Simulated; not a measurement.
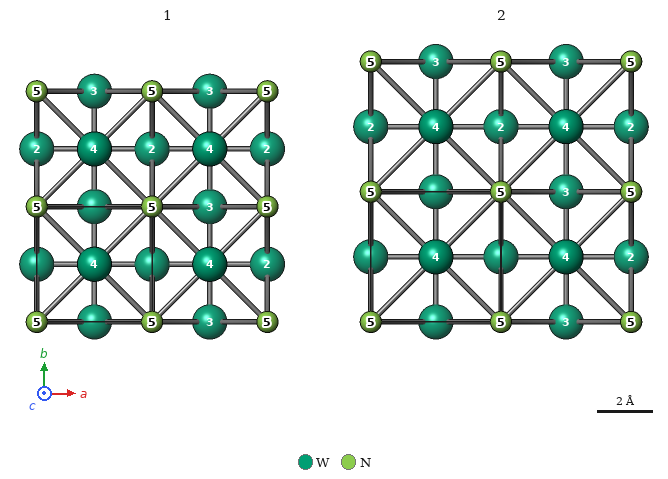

Two geometries of crystalline W4N (a generated structure, set up in Pm-3m) (coarse preliminary run), drawn at one scale. One is the start of a relaxation, the other its converged end. A ball-and-stick model of the cell of the calculation, repeated 2 × 2 × 1 with one cell outlined, seen along the c axis.

Method: DFT PBE, scalar-relativistic, plane waves, PAW. Settings: plane-wave cutoff 420 eV; k-point mesh 4 × 4 × 4; occupations gaussian; smearing width 0.1 eV; no spin polarisation; cell and atoms relaxed; force threshold 0.04 eV/Å; at most 70 steps.

**Which of the two is the end point?**

Structure 2 is the relaxed one. The energy falls by 7.241 eV per cell of the calculation in 5 accepted moves (7 points after the start). All forces vanish by symmetry, so only the cell relaxes. Pressure: 98.85 GPa at the start and 0.13 GPa at the end. At 2 points the geometry stayed and the basis and grid were re-selected for the new cell (energy shift of 0.129 eV per cell of the calculation at most each time). No atom moves by more than 0.005 Å relative to the cell. The drawn cell changes as follows: a = b = c 4.204 → 4.747 Å (+12.9 %); the volume changes by +43.9 %. Some distances before and after: W–W 2.973 → 3.356 Å, N–W 2.973 → 3.356 Å, W–W 2.102 → 2.373 Å. The space group stays Pm-3m (No. 221).

Limits of the set-up: the k-point mesh is coarse for a cell with partly filled bands.

The PBE cell relaxation behind this (5 atoms in its input) took 8.8 s of wall time on one thread of Intel Xeon 6975P-C (Granite Rapids), with a peak memory of 0.4 GiB. Launch command: `dft run input.yaml --threads 1 --pin off --max-ram 2560MiB --backend cpu --events-out ev --progress --plain --runs-dir out`. The host was shared with other jobs. The program was a development build.
